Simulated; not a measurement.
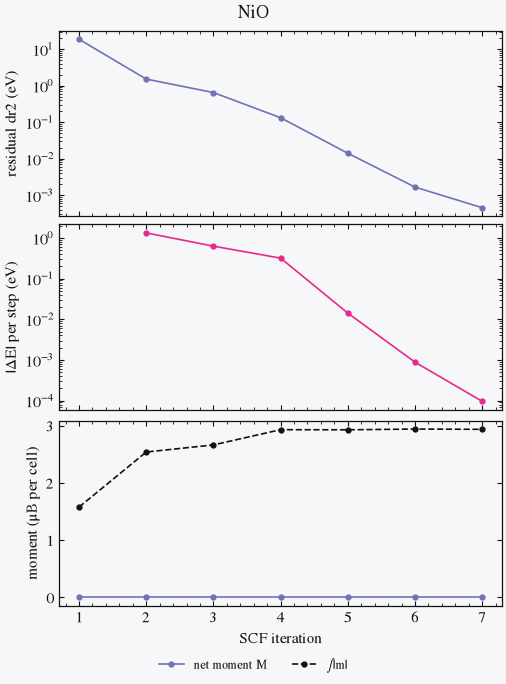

Figure. SCF iterations of a calculation: density residual dr2, step-to-step change of the Harris–Foulkes energy, magnetic moments. The run: NiO (C2/c, 4 atoms in the cell; strain e5 = −0.01, atoms carried along), by DFT PBE, scalar-relativistic, plane waves, PAW; cutoff 420 eV, 12×12×8 k-mesh, Gaussian smearing of 0.05 eV, collinear spins. dr2 is the charge part; the magnetisation has a residual of its own.

It was still iterating, at step 7, when the time limit ended it. The residual is still falling at the last step (down to 5 × 10⁻⁴). The residual starts near 20 and ends near 5 × 10⁻⁴ eV. The net moment stays at 0.00 μB per cell, though in an unconverged run this needn't be final.

Cost: the PBE single point behind this (4 atoms in its input) was stopped at its time limit after 33 s of wall time on 2 threads of Arm Neoverse V1, with a peak memory of 1.1 GiB. The host was shared, and the program was a development build.
